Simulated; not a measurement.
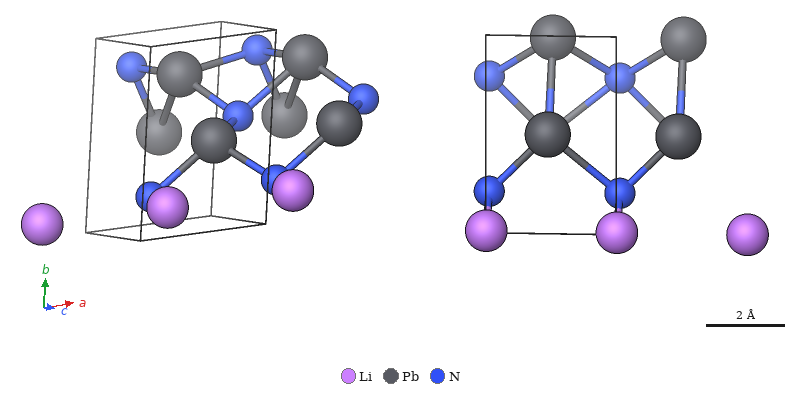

Two geometries of a crystal of LiPb2N3 (built on the LaAl2Cu3-65 type type), drawn at one scale. One is the start of a relaxation, the other its converged end. The picture is a ball-and-stick view of the cell of the calculation, reduced to other axes, repeated 2 × 1 × 1 with one cell outlined, seen along the c axis. Lengths and directions refer to the drawn axes.

Level of theory: DFT, PBEsol, plane waves, PAW. (plane-wave cutoff 420 eV; k-point mesh 4 × 4 × 6; occupations fermi dirac; smearing width 0.05 eV; no spin polarisation; cell and atoms relaxed; force threshold 0.01 eV/Å; at most 120 steps)

Which geometry has the lower energy?

Answer. The left one is the relaxed one. Case: shaken. The atom that moves furthest relative to the cell is the Li atom (2.58 Å in a general direction near [−3 1 1]). By element the largest moves are Li 2.58 Å, N 1.60 Å, Pb 1.05 Å. The volume changes by −3.7 %, with a 3.390 → 3.387 Å (−0.1 %), b 5.449 → 5.533 Å (+1.6 %), c 5.499 → 6.379 Å (+16.0 %), α 109.7° → 114.8°, β 90.6° → 63.2°, γ 90.6° → 86.4°. Some distances before and after: Li–N 6.086 → 2.040 Å, Li–N 1.946 → 4.170 Å, N–Pb 4.379 → 2.338 Å, N–Pb 2.773 → 4.747 Å. New near contacts form, among them: Li–N (3.74 → 2.11 Å), Li–N (3.84 → 1.99 Å), Li–N (6.09 → 2.04 Å). Near contacts open, among them: Li–N (1.73 → 3.15 Å), Li–N (1.95 → 4.17 Å). Among the angles between lasting bonds that change: N–Pb–N 176.7° → 100.7°, N–Pb–N 75.3° → 150.5°, N–Pb–N 173.2° → 108.6°. The space group stays P1 (No. 1). Over 46 accepted moves (53 points after the start) the energy falls by 597 meV per atom. The largest force component goes from 1.6 to 0.0017 eV/Å. The pressure goes from −0.35 to 0.01 GPa. The line search rejected the trial steps at points 28, 36, 39 of the run, counted from 0. At 4 points the geometry stayed and the basis and grid were re-selected for the new cell (energy shift of 35.7 meV per atom at most each time). The run took 5.6 min on 2 threads of Arm Neoverse V2 (shared host), peak memory 0.43 GiB.
